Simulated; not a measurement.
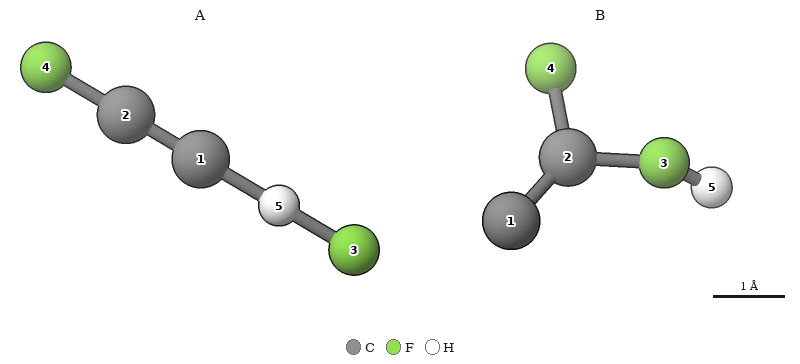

Two geometries of C₂HF₂ (charge −1), drawn at one scale. One is the start of a relaxation, the other its converged end. The picture is a ball-and-stick view, seen at a tilt.

Method: RKS PBE-D4/def2-SVPD. Settings: force threshold 0.03 eV/Å; at most 250 steps.

> Which of the two is the end point?

Structure A is the relaxed one. F3 moves most after the best rigid fit: 1.78 Å. By element the largest moves are F 1.78 Å, C 1.67 Å, H 0.73 Å. Near-neighbour distances that change, for instance: C2–F3 1.371 → 3.776 Å, C1–H5 3.079 → 1.297 Å, F3–H5 0.910 → 1.241 Å, C2–F4 1.402 → 1.326 Å. New bonds form: C1–H5 (3.08 → 1.30 Å). Bonds break: C2–F3 (1.37 → 3.78 Å). Bond angles that change, for instance: C1–C2–F4 131.4° → 179.9°. The energy falls by 147.6 kcal/mol in 27 geometry steps. The largest force component goes from 6.2 to 0.022 eV/Å. Cost: 16 s on 2 threads of Intel Xeon 6975P-C, on a shared host.
